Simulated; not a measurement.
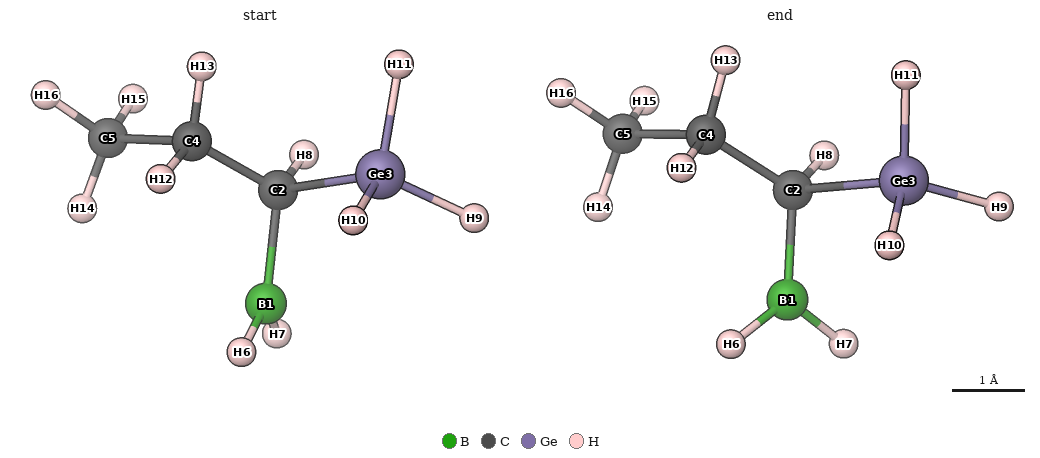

The structure of C3H11BGe before (left) and after (right) a relaxation, at one scale.

Style: ball-and-stick. Shown at a tilt.

The run was meant to prepare an end point of a later path (torsion) calculation, from a guessed geometry; whether the relaxed structure still is that end point isn't judged here.

These are results of RKS B3LYP-D4/def2-SVP, not measurements. (no spin polarisation; force threshold 0.015 eV/Å; at most 40 steps)

Question: Describe what moved and what it gained.

Answer: After 17 accepted moves (18 points after the start) the energy has fallen by 13.3 kcal/mol. The largest force component goes from 3.8 to 0.012 eV/Å. The line search rejected the trial step at point 3 of the run, counted from 0. The largest move after the best rigid fit is that of H7, 0.82 Å. Largest moves by element: H 0.82 Å, C 0.14 Å, Ge 0.10 Å, B 0.07 Å. Among the contacts that change: C2–Ge3 1.919 → 2.024 Å, B1–H6 1.116 → 1.210 Å, B1–C2 1.606 → 1.534 Å, C4–C5 1.597 → 1.531 Å. Among the angles between lasting bonds that change: B1–C2–Ge3 105.8° → 98.6°, C5–C4–H13 102.4° → 109.1°, B1–C2–C4 114.2° → 119.1°. Among other motions, groups turn about B1–C2 by about 35°.

Timing: the B3LYP-D4/def2-SVP relaxation behind this (16 atoms in its input) needed 1.8 min on 2 threads of Arm Neoverse V1, with a peak memory of 0.44 GiB. The command was `dft run input.yaml --threads 2 --pin off --max-ram 3072MiB --backend cpu --events-out ev --progress --plain --runs-dir out`. The host was shared, so the time is rough. The program was a development build.
